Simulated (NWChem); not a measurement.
Run report: CH6ClSi2, single-point calculation

- system: CH6ClSi2, multiplicity 4, SMILES C[Si]([SiH3])Cl
- method: B3LYP/def2-SVP, UKS (NWChem 7.3.0)

The geometry is that of the parent species in another charge or spin state. The geometry comes from this level: PBE0-D4/def2-TZVP.

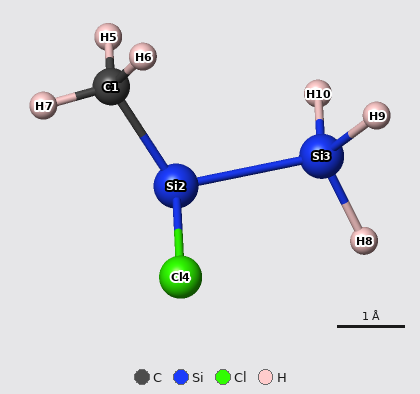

The input geometry (ball-and-stick view, seen at a tilt; atoms are numbered from 1 in the order of the input). Bond lengths as drawn: Cl–Si 2.07 Å, C–H 1.09 Å, C–Si 1.87 Å, H–Si 1.49 Å and Si–Si 2.34 Å.

## Input
```
start mymol
title "CH6ClSi2"
memory total 2200 mb
charge 0
geometry units au noautosym nocenter noautoz
  C     -1.54504008     2.60007417    -1.43430213
  Si    -0.74341826    -0.84546347    -1.40860185
  Si     2.36877170    -2.02937689     1.49552926
  Cl    -4.01207754    -2.85839974    -0.62360962
  H      0.14872145     3.71557951    -1.82358571
  H     -2.31207991     3.17625167     0.39627557
  H     -2.95099632     3.00863296    -2.88806844
  H      2.81663679    -4.79158956     1.27821075
  H      1.64670734    -1.41899535     4.14813782
  H      4.73981107    -0.65346729     0.86511662
end
basis spherical bse
  * library def2-SVP
end
dft
  xc b3lyp
  mult 4
  grid fine
  convergence energy 1e-08
  iterations 100
  mulliken
  print low
end
task dft
```

Machine: 1 thread of Intel Xeon (Granite Rapids), 32 GiB of memory available, shared host.

Run as:
```bash
nwchem mymol.nw > mymol.out
```

## What the program printed
```
Northwest Computational Chemistry Package (NWChem) 7.3.0
             --------------------------------------------------------

           Job information
           ---------------

    nwchem branch   = 7.3.0
    use scalapack   = T
    input           = mymol.nw
    prefix          = mymol.
    data base       = ./mymol.db
    status          = startup
    nproc           =        1

           Memory information
           ------------------

    heap     =     72089594 doubles =      550.0 Mbytes
    stack    =     72089599 doubles =      550.0 Mbytes
    global   =    144179200 doubles =     1100.0 Mbytes (distinct from heap & stack)
    total    =    288358393 doubles =     2200.0 Mbytes
    verify   = yes
    hardfail = no

           Directory information
           ---------------------

  0 permanent = .
  0 scratch   = .

                                NWChem Input Module
                                -------------------

                                     CH6ClSi2
                                     --------

                             Geometry "geometry" -> ""
                             -------------------------

 Output coordinates in a.u. (scale by  1.000000000 to convert to a.u.)

  No.       Tag          Charge          X              Y              Z
 ---- ---------------- ---------- -------------- -------------- --------------
    1 C                    6.0000    -1.54504008     2.60007417    -1.43430213
    2 Si                  14.0000    -0.74341826    -0.84546347    -1.40860185
    3 Si                  14.0000     2.36877170    -2.02937689     1.49552926
    4 Cl                  17.0000    -4.01207754    -2.85839974    -0.62360962
    5 H                    1.0000     0.14872145     3.71557951    -1.82358571
    6 H                    1.0000    -2.31207991     3.17625167     0.39627557
    7 H                    1.0000    -2.95099632     3.00863296    -2.88806844
    8 H                    1.0000     2.81663679    -4.79158956     1.27821075
    9 H                    1.0000     1.64670734    -1.41899535     4.14813782
   10 H                    1.0000     4.73981107    -0.65346729     0.86511662

      Atomic Mass
      -----------

      C                 12.000000
      Si                27.976930
      Cl                34.968850
      H                  1.007825

 Effective nuclear repulsion energy (a.u.)     257.3895749729

            Nuclear Dipole moment (a.u.)
            ----------------------------
        X                 Y               Z
 ---------------- ---------------- ----------------
   -50.6318100800   -70.2037036600   -16.0141059700

            XYZ format geometry
            -------------------
    10
 geometry
 C                    -0.81760006     1.37590010    -0.75900006
 Si                   -0.39340003    -0.44740003    -0.74540005
 Si                    1.25350009    -1.07390008     0.79140006
 Cl                   -2.12310016    -1.51260011    -0.33000002
 H                     0.07870001     1.96620014    -0.96500007
 H                    -1.22350009     1.68080012     0.20970002
 H                    -1.56160011     1.59210011    -1.52830011
 H                     1.49050011    -2.53560018     0.67640005
 H                     0.87140006    -0.75090006     2.19510016
 H                     2.50820018    -0.34580002     0.45780003

 ==============================================================================
                                internuclear distances
 ------------------------------------------------------------------------------
       center one      |      center two      | atomic units |       a.u.
 ------------------------------------------------------------------------------
    2 Si               |   1 C                |     3.53765  |     3.53765
    3 Si               |   2 Si               |     4.41830  |     4.41830
    4 Cl               |   2 Si               |     3.91820  |     3.91820
    5 H                |   1 C                |     2.06512  |     2.06512
    6 H                |   1 C                |     2.06672  |     2.06672
    7 H                |   1 C                |     2.06327  |     2.06327
    8 H                |   3 Si               |     2.80671  |     2.80671
    9 H                |   3 Si               |     2.81607  |     2.81607
   10 H                |   3 Si               |     2.81289  |     2.81289
 ------------------------------------------------------------------------------
                         number of included internuclear distances:          9
 ==============================================================================

 ==============================================================================
                                 internuclear angles
 ------------------------------------------------------------------------------
        center 1       |       center 2       |       center 3       |  degrees
 ------------------------------------------------------------------------------
    2 Si               |   1 C                |   5 H                |   109.98
    2 Si               |   1 C                |   6 H                |   110.44
    2 Si               |   1 C                |   7 H                |   110.63
    5 H                |   1 C                |   6 H                |   108.71
    5 H                |   1 C                |   7 H                |   108.61
    6 H                |   1 C                |   7 H                |   108.42
    1 C                |   2 Si               |   3 Si               |   115.17
    1 C                |   2 Si               |   4 Cl               |   108.23
    3 Si               |   2 Si               |   4 Cl               |   108.56
    2 Si               |   3 Si               |   8 H                |   108.98
    2 Si               |   3 Si               |   9 H                |   112.36
    2 Si               |   3 Si               |  10 H                |   108.38
    8 H                |   3 Si               |   9 H                |   109.10
    8 H                |   3 Si               |  10 H                |   109.24
    9 H                |   3 Si               |  10 H                |   108.74
 ------------------------------------------------------------------------------
                            number of included internuclear angles:         15
 ==============================================================================

 Summary of "ao basis" -> "" (spherical)
 ------------------------------------------------------------------------------
       Tag                 Description            Shells   Functions and Types
 ---------------- ------------------------------  ------  ---------------------
 *                          def2-SVP                  on all atoms

                                 NWChem DFT Module
                                 -----------------

                                     CH6ClSi2

                      Basis "ao basis" -> "ao basis" (spherical)
                      -----
  [basis functions not shown]

 Summary of "ao basis" -> "ao basis" (spherical)
 ------------------------------------------------------------------------------
       Tag                 Description            Shells   Functions and Types
 ---------------- ------------------------------  ------  ---------------------
 C                          def2-SVP                 6       14   3s2p1d
 Si                         def2-SVP                 8       18   4s3p1d
 Cl                         def2-SVP                 8       18   4s3p1d
 H                          def2-SVP                 3        5   2s1p

  Caching 1-el integrals
   Time after variat. SCF:      0.2

     ---------------------------------------------
      Total Density - Mulliken Population Analysis
     ---------------------------------------------

    Atom       Charge   Shell Charges
 -----------   ------   -------------------------------------------------------
    1 C    6     6.30   1.99  0.97  0.21  1.98  1.14  0.02
    2 Si  14    13.64   2.00  1.99  1.08  0.32  5.93  0.87  1.27  0.17
    3 Si  14    13.84   2.00  1.99  1.02  0.29  5.94  1.07  1.39  0.15
    4 Cl  17    17.34   2.00  1.99  1.24  0.70  5.94  2.14  3.32  0.02
    5 H    1     0.88   0.66  0.20  0.03
    6 H    1     0.89   0.65  0.21  0.03
    7 H    1     0.88   0.65  0.21  0.03
    8 H    1     1.07   0.69  0.37  0.01
    9 H    1     1.06   0.69  0.36  0.01
   10 H    1     1.09   0.70  0.38  0.01

     --------------------------------------------
      Spin Density - Mulliken Population Analysis
     --------------------------------------------

    Atom       Charge   Shell Charges
 -----------   ------   -------------------------------------------------------
    1 C    6     0.22   0.00  0.02 -0.06  0.17  0.08  0.00
    2 Si  14     1.46   0.00  0.00  0.09  0.13  0.01  0.39  0.78  0.06
    3 Si  14     0.67   0.00  0.00  0.02 -0.00  0.00  0.18  0.40  0.08
    4 Cl  17     0.23   0.00  0.00  0.01 -0.03  0.00  0.11  0.12  0.01
    5 H    1     0.03   0.01  0.02  0.00
    6 H    1     0.06   0.02  0.04  0.00
    7 H    1     0.08   0.03  0.05  0.00
    8 H    1     0.09   0.05  0.04  0.00
    9 H    1     0.05   0.03  0.03  0.00
   10 H    1     0.10   0.06  0.04  0.00
   Time prior to 1st pass:      0.2

           Memory utilization after 1st SCF pass:
           Heap Space remaining (MW):       35.80            35802634
          Stack Space remaining (MW):       72.09            72088436

   convergence    iter        energy       DeltaE   RMS-Dens  Diis-err    time
 ---------------- ----- ----------------- --------- --------- ---------  ------
 d= 0,ls=0.0,diis     1  -1080.3213617151 -1.34D+03  1.38D-02  1.05D-01     2.8
                                                     6.29D-03  8.69D-02
 d= 0,ls=0.0,diis     2  -1080.2907887906  3.06D-02  6.55D-03  1.21D-01     5.0
                                                     5.54D-03  1.22D-01
 d= 0,ls=0.0,diis     3  -1080.3617998825 -7.10D-02  2.75D-03  2.93D-02     7.4
                                                     1.97D-03  2.76D-02
 d= 0,ls=0.0,diis     4  -1080.3811727431 -1.94D-02  1.78D-03  1.24D-03    10.0
                                                     3.78D-04  8.81D-04
 d= 0,ls=0.0,diis     5  -1080.3819108371 -7.38D-04  6.47D-04  1.28D-04    12.4
                                                     1.91D-04  1.18D-04
  Resetting Diis
 d= 0,ls=0.0,diis     6  -1080.3820603459 -1.50D-04  4.67D-04  1.55D-05    14.8
                                                     8.54D-05  1.07D-05
 d= 0,ls=0.0,diis     7  -1080.3820969107 -3.66D-05  3.99D-04  4.28D-06    17.3
                                                     4.13D-05  1.98D-06
 d= 0,ls=0.0,diis     8  -1080.3821100396 -1.31D-05  1.37D-04  2.36D-06    19.9
                                                     2.76D-05  2.64D-06
 d= 0,ls=0.0,diis     9  -1080.3821152099 -5.17D-06  3.10D-04  1.20D-06    22.8
                                                     2.87D-05  5.41D-07
 d= 0,ls=0.0,diis    10  -1080.3821209418 -5.73D-06  2.59D-04  3.13D-07    25.6
                                                     2.36D-05  2.70D-07
 d= 0,ls=0.0,diis    11  -1080.3821232359 -2.29D-06  8.51D-05  3.37D-08    28.0
                                                     6.62D-06  2.01D-08
 d= 0,ls=0.0,diis    12  -1080.3821235661 -3.30D-07  6.59D-05  2.83D-08    30.6
                                                     5.81D-06  1.81D-08
 d= 0,ls=0.0,diis    13  -1080.3821236954 -1.29D-07  1.41D-05  1.79D-09    33.3
                                                     2.10D-06  1.85D-09
 d= 0,ls=0.0,diis    14  -1080.3821237036 -8.26D-09  4.70D-06  2.54D-09    35.9
                                                     5.13D-07  2.02D-09

         Total DFT energy =    -1080.382123703640
      One electron energy =    -2004.378031824354
           Coulomb energy =      744.374177716773
    Exchange-Corr. energy =      -77.767844568917
 Nuclear repulsion energy =      257.389574972857

 Numeric. integr. density =       56.999994235152

     Total iterative time =     35.7s

     ---------------------------------------------
      Total Density - Mulliken Population Analysis
     ---------------------------------------------

    Atom       Charge   Shell Charges
 -----------   ------   -------------------------------------------------------
    1 C    6     6.15   1.98  0.91  0.19  2.11  0.94  0.02
    2 Si  14    13.97   2.00  1.98  1.15  0.21  5.92  1.18  1.28  0.25
    3 Si  14    13.76   2.00  1.98  1.09  0.18  5.93  1.25  1.12  0.20
    4 Cl  17    17.12   2.00  1.98  1.29  0.65  5.93  2.14  3.10  0.02
    5 H    1     0.93   0.73  0.17  0.02
    6 H    1     0.93   0.73  0.18  0.03
    7 H    1     0.93   0.73  0.18  0.03
    8 H    1     1.06   0.74  0.31  0.01
    9 H    1     1.07   0.73  0.33  0.01
   10 H    1     1.07   0.74  0.32  0.01

     --------------------------------------------
      Spin Density - Mulliken Population Analysis
     --------------------------------------------

    Atom       Charge   Shell Charges
 -----------   ------   -------------------------------------------------------
    1 C    6     0.13   0.00  0.02 -0.03  0.12  0.01  0.00
    2 Si  14     1.66   0.00  0.00  0.13  0.13  0.01  0.52  0.77  0.10
    3 Si  14     0.57   0.00  0.00  0.02 -0.01  0.00  0.20  0.26  0.10
    4 Cl  17     0.39   0.00  0.00  0.02 -0.04  0.01  0.21  0.19  0.01
    5 H    1     0.00   0.00 -0.00  0.00
    6 H    1     0.03   0.02  0.01  0.00
    7 H    1     0.03   0.02  0.01  0.00
    8 H    1     0.05   0.04  0.01  0.00
    9 H    1     0.03   0.02  0.01  0.00
   10 H    1     0.12   0.08  0.04  0.00

     -------------------------------------------
      Total Density - Lowdin Population Analysis
     -------------------------------------------

    Atom       Charge   Shell Charges
 -----------   ------   -------------------------------------------------------
    1 C    6     6.20   1.96  0.60  0.33  1.88  1.37  0.05
    2 Si  14    13.96   2.00  1.94  0.79  0.40  5.81  1.25  1.36  0.40
    3 Si  14    13.71   2.00  1.94  0.71  0.36  5.81  1.26  1.32  0.32
    4 Cl  17    16.98   2.00  1.96  1.08  0.79  5.82  2.26  3.04  0.03
    5 H    1     0.96   0.63  0.25  0.07
    6 H    1     0.96   0.63  0.26  0.07
    7 H    1     0.95   0.63  0.26  0.07
    8 H    1     1.09   0.64  0.41  0.03
    9 H    1     1.09   0.64  0.42  0.03
   10 H    1     1.11   0.65  0.42  0.03

     ------------------------------------------
      Spin Density - Lowdin Population Analysis
     ------------------------------------------

    Atom       Charge   Shell Charges
 -----------   ------   -------------------------------------------------------
    1 C    6     0.16   0.00  0.02  0.00  0.11  0.02  0.01
    2 Si  14     1.51   0.00  0.01  0.10  0.08  0.03  0.51  0.61  0.17
    3 Si  14     0.59   0.00  0.00  0.02  0.00  0.01  0.18  0.22  0.16
    4 Cl  17     0.47   0.00  0.00  0.03 -0.00  0.02  0.22  0.18  0.01
    5 H    1     0.01   0.01 -0.00  0.00
    6 H    1     0.03   0.01  0.01  0.00
    7 H    1     0.03   0.02  0.01  0.00
    8 H    1     0.05   0.03  0.01  0.00
    9 H    1     0.04   0.02  0.01  0.00
   10 H    1     0.12   0.08  0.03  0.01

     --------------------------
     Expectation value of S2:
     --------------------------
      <S2> =      3.7531 (Exact =     3.7500)

 Task  times  cpu:       35.9s     wall:       35.9s
 Total times  cpu:       35.9s     wall:       35.9s
```

## Key numbers

| quantity | value |
| --- | --- |
| outcome | converged |
| total energy | −1080.382124 hartree |
| ⟨S²⟩ | 3.753 |
| wall time | 37 s |
| peak memory | 0.11 GiB |
